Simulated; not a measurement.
# Ligand exchange: SnH3Cl + C2H10GeSi → SiH3(SnH3) + C2H7ClGe

Species: SnH3Cl `[Cl][SnH3]`, singlet; C2H10GeSi `C[CH2][GeH2][SiH3]`, singlet; SiH3(SnH3), singlet; C2H7ClGe `C[CH2][GeH2][Cl]`, singlet. The partners trade Cl for SiH3: Sn–Cl and Ge–SiH3 bonds give way to Sn–SiH3 and Ge–Cl.

Shapes, held fixed at every level: PBE0-D4/def2-TZVP. Flexible molecules stand in one conformer, not always the lowest. Programs: an electronic-structure code. Electronic energies: no zero-point or thermal term.

```tsv
level	kind	ΔE (kJ/mol)	less CCSD(T)/def2-TZVPP
HF/def2-TZVPP	Hartree–Fock	-4.0	+1.1
PBE-D4/def2-TZVPP	GGA	-3.1	+2.0
r2SCAN-D4/def2-TZVPP	meta-GGA	-2.5	+2.6
B3LYP-D4/def2-TZVPP	global hybrid	-2.4	+2.7
wB97M-V/def2-TZVPP	range-separated hybrid	-4.6	+0.5
wB97X-V/def2-TZVPP	range-separated hybrid	-3.3	+1.8
CCSD/def2-TZVPP	coupled cluster or CI	-5.3	-0.2
CCSD(T)/def2-TZVPP	coupled cluster or CI	-5.1	0.0
```

The highest level, CCSD(T)/def2-TZVPP, gives ΔE = -5.1 kJ/mol; the levels span -5.3 to -2.4. The column of differences is taken from that level and isn't an error. No measured value is set beside it here. For atoms past krypton def2 sets carry core potentials with scalar relativity. Relativity is left out for Ge unless named. Correlated rows may include outer-core shells of Ge, Sn, which these sets cover unevenly.

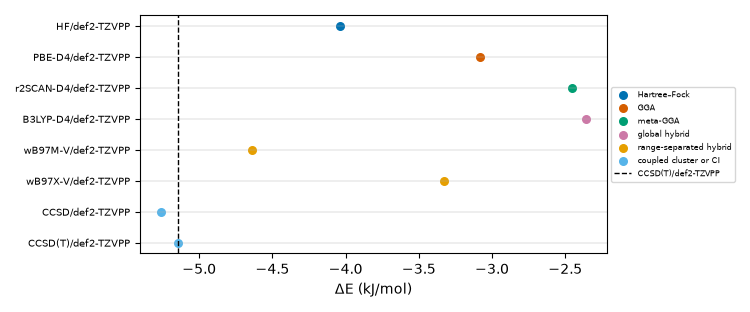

The values of the table, level by level.

Run times: 27 timed runs behind this (inputs of 5 to 14 atoms) took 1.1 s to 2.5 min of wall time each (median 4.6 s), on 2 to 4 threads of AMD EPYC 7R13 (where recorded), plus one NVIDIA H100 GPU for 6 of the runs. Some hosts and some GPUs were shared, so the times are rough. The program was a development build.
